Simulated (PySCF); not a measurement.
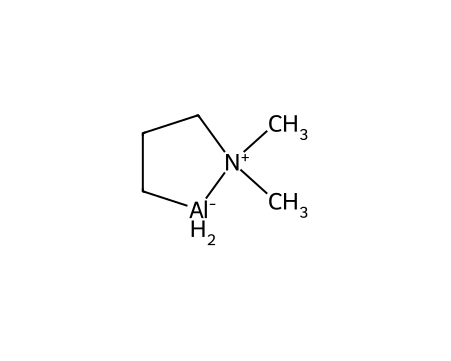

The picture comes from a calculation with PySCF.

A structural formula.

Q: Write the SMILES.

A: C[N+]1(C)CC[CH2][AlH2-]1

Q: Give the formula, hydrogens included.

A: C5H14AlN.

Q: An optimisation with GFN2-xTB gave a structure of which point group?

A: C1.

Cost: the PBE0/pcSseg-1 NMR shielding run behind this (21 atoms in its input) took 30 s (wall time) on one thread (processor not recorded).
